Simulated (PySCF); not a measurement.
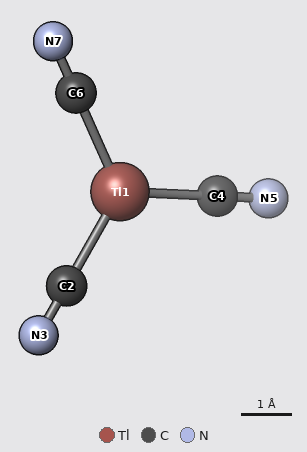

This is the input geometry for a relaxation of TlC3N3. Style: ball-and-stick. Shown at a tilt.

Level of theory: PySCF 2.14.0, RKS PBE0, Tl def2-SVP with ECP60, C def2-SVP, N def2-SVP; non-relativistic Hamiltonian with scalar-relativistic core potentials; density fitting.

Input
```
mol = gto.M(atom='''
Tl    -0.00000    -0.00000     0.00000
C      2.23250    -0.00001    -0.00000
N      3.40253    -0.00002    -0.00000
C     -1.11624     1.93341    -0.00000
N     -1.70125     2.94669    -0.00000
C     -1.11626    -1.93339     0.00000
N     -1.70128    -2.94667     0.00000''',
    basis={'Tl': 'def2-SVP', 'C': 'def2-SVP', 'N': 'def2-SVP'},
    ecp={'Tl': 'def2-SVP'},
    charge=0, spin=0)
mf = dft.RKS(mol, xc='PBE0')
mf.grids.atom_grid = (50, 194)  # f atoms: at least (60, 302), unpruned
mf = mf.density_fit()  # Tl def2-universal-JKFIT, C def2-universal-JKFIT, N def2-universal-JKFIT
mf.conv_tol = 1e-08; mf.max_cycle = 55
mf.kernel(dm0)
# quasi-Newton relaxation in Cartesian coordinates to a largest gradient under 0.00045 Eh/bohr, steps kept in the point group
```

Run as
```bash
OMP_NUM_THREADS=2 python run.py
```

What does the optimiser find from here?

Answer. After 4 geometry steps the energy has fallen by 22.0 kJ/mol. Largest force component: 1.1 eV/Å at the start, 0.0047 eV/Å at the end. The largest moves after the best rigid fit, 0.12 Å, are those of N3, N5 and N7. By element the largest moves are N 0.12 Å, C 0.11 Å. Tl stays in place. Some distances before and after: Tl1–C2 2.233 → 2.126 Å, C2–N3 1.170 → 1.160 Å.

History of the run:

| step | E − E(0), kJ/mol | largest force component, eV/Å |
| --- | --- | --- |
| 0 | 0.00 | 1.1384 |
| 1 | -16.76 | 1.4486 |
| 2 | -19.80 | 1.2066 |
| 3 | -22.00 | 0.0340 |
| 4 | -22.00 | 0.0047 |

The structure at the end:

```xyz
7

Tl    0.0000    0.0000    0.0000
C     2.1265    0.0000    0.0000
N     3.2865    0.0000    0.0000
C    -1.0632    1.8416    0.0000
N    -1.6432    2.8462    0.0000
C    -1.0632   -1.8416    0.0000
N    -1.6433   -2.8462    0.0000
```

After the run, drawn alike:

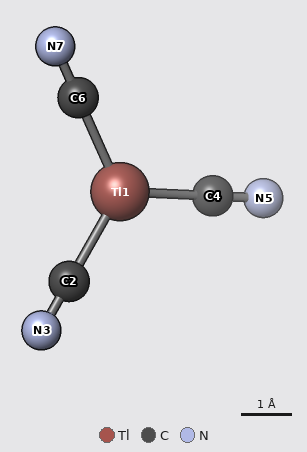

Run time: the PySCF run behind this (7 atoms in its input) took 19 s (wall time) on 2 threads of Intel Xeon Platinum 8559C (Emerald Rapids). The host was shared with other jobs.
